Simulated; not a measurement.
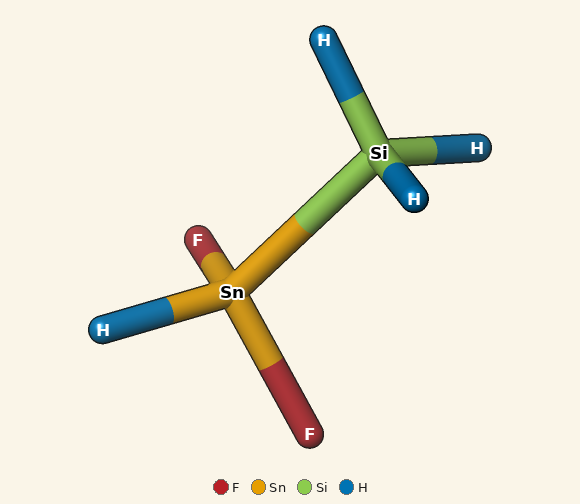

The picture shows the input geometry.

Input file:

```yaml
crystal:
  periodic: [false, false, false]
  atoms:
    - {symbol: F, position_ang: [1.543125, -1.599172, 1.156654]}
    - {symbol: Sn, position_ang: [1.193834, -0.045221, 0.086245]}
    - {symbol: F, position_ang: [1.792276, -0.595239, -1.652175]}
    - {symbol: Si, position_ang: [-1.351164, 0.229098, -0.044589]}
    - {symbol: H, position_ang: [2.330836, 1.113217, 0.601281]}
    - {symbol: H, position_ang: [-1.854898, 0.539350, 1.315376]}
    - {symbol: H, position_ang: [-1.914048, -1.045854, -0.545443]}
    - {symbol: H, position_ang: [-1.647860, 1.346822, -0.973149]}
basis:
  gaussian: {orbitals: def2-SVP}
hamiltonian: {xc: {name: BLYP}, dispersion: d3bj}
md: {timestep: 2 fs, n_steps: 30, ensemble: nve, temperature: 1000, initial_velocities: maxwell_boltzmann, seed: 194}
```

Command:

```sh
dft run in.yaml --threads 4 --pin off --events-out ev --progress --plain --max-ram 10444MiB
```

Result (its end):

```
mean field -19199.47710569 eV, -705.5677697612 hartree, gradient 7.5e-6 eV, S^2 0.000000; 1 other end points of the search recorded, 0 dependent functions left out
the calculation of the forces begins
reference -19199.47747319 eV, -705.5677832664 hartree; 29, 29 occupied and 63, 63 virtual orbitals, 1015 factors
md step    30: t =    60.00 fs  T =   456.8 K  F+E_penalty+E_count = -19199.80056061 eV  E_kin = 0.354274 eV  conserved = -19199.44628637 eV  (28 SCF iters, 3 dispersion substeps)
Total energy: -19199.80092811 eV, -705.5796700155 hartree
Atom 0 at     1.949167    -1.460269     1.175444 Å, force     0.116207    -0.853193     0.766157 eV/Å
Atom 1 at     1.135647    -0.130795     0.050912 Å, force    -1.312768     2.077483     1.035357 eV/Å
Atom 2 at     2.089035    -0.606017    -1.514797 Å, force     0.765149    -0.346284    -1.697565 eV/Å
Atom 3 at    -1.548567     0.448793    -0.023642 Å, force     0.883044     0.166555     0.201853 eV/Å
Atom 4 at     1.833083     1.425886     0.718109 Å, force    -0.235790    -0.651061    -0.334383 eV/Å
Atom 5 at    -1.898078     0.033755     1.356322 Å, force    -0.288931    -0.134488     0.198521 eV/Å
Atom 6 at    -2.584230     0.101310    -1.040733 Å, force     0.155091    -0.258709    -0.096289 eV/Å
Atom 7 at    -1.330226     1.934496    -0.001579 Å, force    -0.082003    -0.000303    -0.073650 eV/Å
Dipole moment:    -0.787191     0.365152     0.009435 e Å
```

Self-consistency was reached.

The run behind this (8 atoms in its input) took 24 s on 4 threads of Intel Xeon Platinum 8175M. The host was shared, and the program was a development build.
